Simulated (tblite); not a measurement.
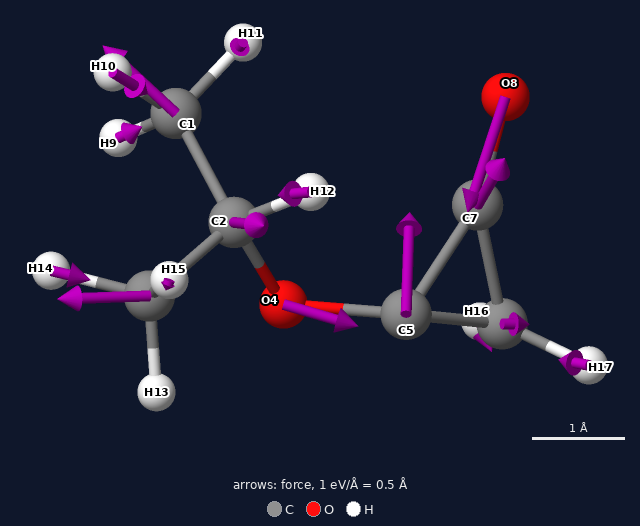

Starting geometry of C$_{6}$H$_{9}$O$_{2}$ (multiplicity 2) with the computed forces as purple arrows. A ball-and-stick model, seen at a tilt.

Method: GFN2-xTB geometry optimisation, gas phase (tblite). 

What follows when this structure is relaxed?

It isn't relaxed: the largest force vector, on a C atom, is 2.96 eV/Å. The final displacements have little in common with the starting forces (cosine between the two patterns 0.28). An H atom moves most after the best rigid fit: 1.03 Å. By element the largest moves are H 1.03 Å, C 0.80 Å, O 0.47 Å. Some distances before and after: C–C 1.486 → 1.371 Å, C–O 1.386 → 1.319 Å, C–H 1.140 → 1.086 Å, C–C 1.480 → 1.525 Å. Bond angles that change, for instance: O–C–C 112.8° → 150.5°, O–C–C 121.5° → 138.3°, C–C–H 112.3° → 122.7°. Among other motions, torsion angles change about C–O by about 55°, C–C by about 45°. Over 119 geometry steps the energy falls by 28.0 kcal/mol.

The GFN2-xTB geometry optimisation behind this (17 atoms in its input) took 0.71 s on one thread of Arm Neoverse V1, with a peak memory of 0.18 GiB. The host was shared with other jobs, which can slow a run.
